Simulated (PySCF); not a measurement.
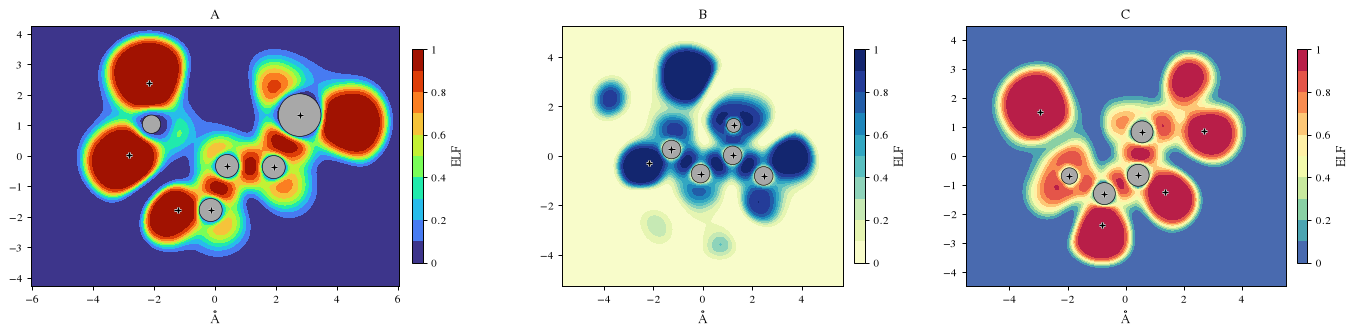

The ELF of 3 systems, each on a plane through atoms (crosses mark nuclei in the plane; grey discs cover the cores).

All numbers below come from PBE0/pcSseg-1, SCF density, gas phase, non-relativistic (PySCF 2.14.0).

System 1: C6H16OSi2, the plane of atoms C4, C5 and H17. Geometry: GFN2-xTB.

```yaml
atoms:
  - { symbol: C, position_ang: [-1.4619, -0.9697, -1.1093] }
  - { symbol: C, position_ang: [-0.6977, 0.2398, -0.5804] }
  - { symbol: Si, position_ang: [-1.8886, 1.7014, -0.1904] }
  - { symbol: C, position_ang: [0.2416, -0.1178, 0.5786] }
  - { symbol: C, position_ang: [-0.4921, -0.8502, 1.7186] }
  - { symbol: C, position_ang: [0.7346, 1.1493, 1.2091] }
  - { symbol: O, position_ang: [0.1974, 2.2193, 1.1097] }
  - { symbol: C, position_ang: [1.4528, -0.9560, 0.1436] }
  - { symbol: Si, position_ang: [2.5256, -0.1689, -1.2219] }
  - { symbol: H, position_ang: [-0.7954, -1.8003, -1.3415] }
  - { symbol: H, position_ang: [-1.9833, -0.6982, -2.0241] }
  - { symbol: H, position_ang: [-2.2065, -1.3112, -0.3941] }
  - { symbol: H, position_ang: [-0.0494, 0.5900, -1.3929] }
  - { symbol: H, position_ang: [-2.3199, 1.7585, 1.2052] }
  - { symbol: H, position_ang: [-3.1135, 1.3637, -0.9452] }
  - { symbol: H, position_ang: [-1.4129, 2.9616, -0.7437] }
  - { symbol: H, position_ang: [-1.4001, -0.3212, 1.9952] }
  - { symbol: H, position_ang: [0.1471, -0.9258, 2.5977] }
  - { symbol: H, position_ang: [-0.7530, -1.8571, 1.4028] }
  - { symbol: H, position_ang: [1.6418, 1.0374, 1.8328] }
  - { symbol: H, position_ang: [2.0751, -1.1436, 1.0230] }
  - { symbol: H, position_ang: [1.1047, -1.9363, -0.1856] }
  - { symbol: H, position_ang: [1.9801, -0.4636, -2.5473] }
  - { symbol: H, position_ang: [2.5987, 1.2775, -1.0087] }
  - { symbol: H, position_ang: [3.8639, -0.7544, -1.1221] }
```

System 2: C5H13FOSi2 (SMILES C[SiH2]C[C@H]([SiH2]F)C(C)=O), the plane of atoms C8, C7 and O9. Geometry: GFN2-xTB.

```xyz
22

C     3.5181    0.1141    0.4842
Si    1.9126    0.6044   -0.4185
C     0.6423   -0.7420    0.0730
C    -0.7621   -0.1895    0.3216
Si   -2.0129   -1.6248    0.4611
F    -1.4352   -2.6125    1.5933
C    -1.1334    0.7997   -0.7340
C    -2.5121    1.4028   -0.6443
O    -0.3653    1.1018   -1.6192
H     4.3194    0.8047    0.2443
H     3.4011    0.1153    1.5640
H     3.8471   -0.8794    0.1944
H     2.2021    0.6211   -1.8499
H     1.5129    1.9152    0.1124
H     0.5996   -1.4726   -0.7368
H     0.9709   -1.2788    0.9624
H    -0.7737    0.3562    1.2721
H    -2.0607   -2.4165   -0.7568
H    -3.3131   -1.2234    0.9789
H    -3.2276    0.7117   -1.0872
H    -2.5426    2.3336   -1.2053
H    -2.7978    1.5782    0.3886
```

System 3: C5H13NOSi2 (SMILES [SiH3]C[C@H]1C=CO[SiH2]NC1), the plane of atoms C4, C5 and O6. Geometry: GFN2-xTB.

| atom | x (Å) | y (Å) | z (Å) |
| --- | --- | --- | --- |
| Si | -2.8104 | 0.1914 | 1.2197 |
| C | -1.7433 | 0.6815 | -0.2767 |
| C | -0.2830 | 0.2507 | -0.1490 |
| C | -0.1675 | -1.2441 | -0.0679 |
| C | 0.8802 | -1.8698 | 0.4460 |
| O | 1.9851 | -1.2596 | 0.9203 |
| Si | 2.7713 | 0.0070 | 0.2540 |
| N | 1.9572 | 0.5166 | -1.1691 |
| C | 0.5451 | 0.8085 | -1.3112 |
| H | -4.1382 | 0.7862 | 1.0399 |
| H | -2.9467 | -1.2619 | 1.3188 |
| H | -2.1998 | 0.7153 | 2.4424 |
| H | -2.1597 | 0.2563 | -1.1929 |
| H | -1.7801 | 1.7668 | -0.3994 |
| H | 0.1340 | 0.6780 | 0.7717 |
| H | -0.9949 | -1.8271 | -0.4390 |
| H | 0.9229 | -2.9491 | 0.5363 |
| H | 2.8837 | 0.9572 | 1.3652 |
| H | 4.0631 | -0.4689 | -0.2331 |
| H | 2.5004 | 1.0165 | -1.8553 |
| H | 0.3832 | 1.8961 | -1.3677 |
| H | 0.1870 | 0.3718 | -2.2545 |

Question: Which map belongs to which system?

Answer: Panel A is system 1, C6H16OSi2: the plane holds C, Si and H. C–Si (1.91 Å): the ELF peaks at about 0.95 between the atoms; a covalent bond. Panel B is system 2, C5H13FOSi2: the plane holds C, O and H. C–O (1.21 Å): the ELF peaks at about 0.85 between the atoms; a multiple bond. Panel C is system 3, C5H13NOSi2: the plane holds C, O and H. C–C (1.32 Å): the ELF peaks at about 0.95 between the atoms: a short, multiple covalent bond.

Cost: 3 timed runs behind this (PBE0/pcSseg-1 NMR shielding; inputs of 22 to 25 atoms) took 1.9 to 2.4 min of wall time each, on one thread of Arm Neoverse N1. The hosts were shared, so the times are rough.
